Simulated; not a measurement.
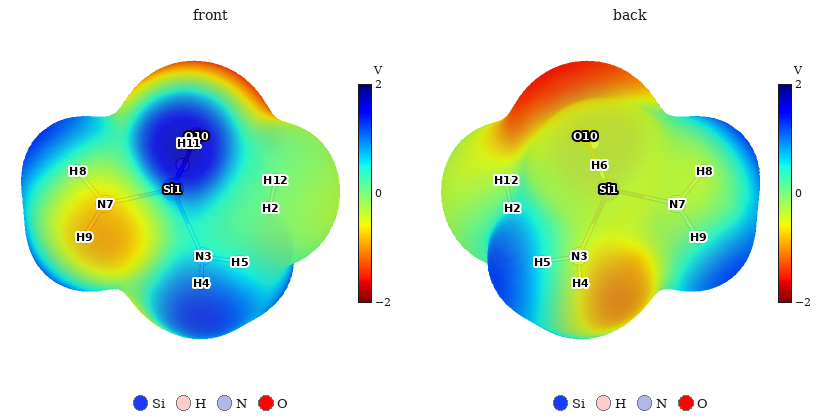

Figure. H6N2OSi···H2. The electrostatic potential painted on the density surface at 0.001 e/bohr³, seen from the front and from behind; red is negative and blue positive.

Not at a stationary point (largest force 1.5 eV/Å).

Method: RKS PBE/6-31G* in the program.

Input

```
crystal:
  periodic: [false, false, false]
  atoms:
    - { symbol: Si, position_ang: [0.0, 0.0, 0.0] }
    - { symbol: H, position_ang: [0.0, 0.0, 1.81] }
    - { symbol: "N", position_ang: [1.7163, 0.0, -0.6061] }
    - { symbol: H, position_ang: [2.2145, -0.918, -0.7868] }
    - { symbol: H, position_ang: [2.2175, 0.918, -0.7783] }
    - { symbol: H, position_ang: [-0.6877, 1.1914, -0.4862] }
    - { symbol: "N", position_ang: [-0.8572, -1.4851, -0.6061] }
    - { symbol: H, position_ang: [-1.3922, -2.1014, 0.0704] }
    - { symbol: H, position_ang: [-0.8219, -1.7344, -1.6357] }
    - { symbol: O, position_ang: [-1.879, 0.0, 0.6243] }
    - { symbol: H, position_ang: [-2.4241, -0.6297, 0.053] }
    - { symbol: H, position_ang: [-0.9605, 0.0, 1.7351] }
basis:
  gaussian: { orbitals: "6-31G*" }
hamiltonian:
  xc: pbe
relax:
  f_tol: 0.15
  max_steps: 25
  restrain:
    - { distance: [0, 9], at: 1.68, k: 30.0 }
    - { distance: [11, 1], at: 0.66, k: 30.0 }
    - { distance: [0, 1], at: 2.66, k: 30.0 }
    - { distance: [11, 9], at: 2.21, k: 30.0 }
output:
  orbitals: {}
```

Run with:

```sh
dft run input.yaml --threads 1 --pin off --max-ram 2048MiB --backend cpu --events-out ev --progress --plain --runs-dir out
```

The fields are those of the run's last geometry, not of the input's.

Which sites attract a positive test charge, and which a negative one?

A positive charge is drawn to the negative regions and a negative charge to the positive ones. The most negative region (about −1.5 V, or −35 kcal/mol for a unit charge) lies over O10, the most positive (about +1.7 V, or +39 kcal/mol for a unit charge) over H11. O10 is a likely acceptor of a hydrogen bond.

Run time: the PBE/6-31G* relaxation behind this (12 atoms in its input) needed 69 s of wall time on one thread of Arm Neoverse V2, with a peak memory of 0.12 GiB. The host was shared, so the time is rough. The program was a development build.
